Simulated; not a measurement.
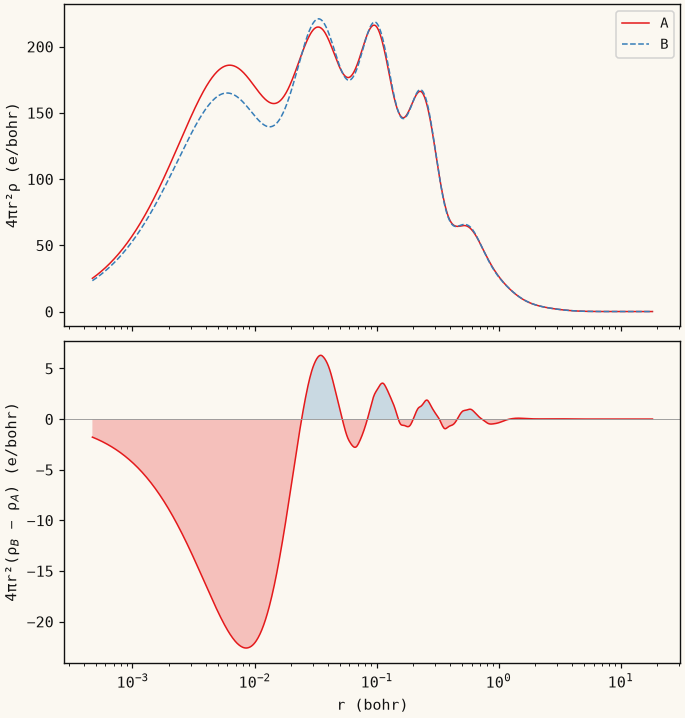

Atomic bohrium (Bh) in [Rn] 5f14 6d5 7s2 was computed at two levels of relativity: the Dirac run; the scalar-relativistic run. Computed with the in-house radial solver. Models: Dirac Kohn-Sham, LDA (Slater exchange, Perdew-Wang correlation), spin-unpolarised, spherical densities, point nucleus and scalar-relativistic Kohn-Sham, LDA (Slater exchange, Perdew-Wang correlation), spin-unpolarised, spherical densities, point nucleus.

The plot shows both radial densities and the radial density of run B less that of run A; on the logarithmic r axis, areas aren't charges.

Assign A and B and describe the change of the density.

Answer. A is the Dirac run; B is the scalar-relativistic run. B holds 0.63 electrons more than A where the difference is positive (most at r = 0.035 bohr) and 0.63 electrons fewer where it is negative (most at r = 0.0086 bohr), with no net change. Relativity draws the inner s and p1/2 density in, so the more relativistic run gains charge close to the nucleus.

Of two timed runs behind this, the shorter needed 0.22 s of wall time and the longer 0.24 s, on one thread (processor not recorded).
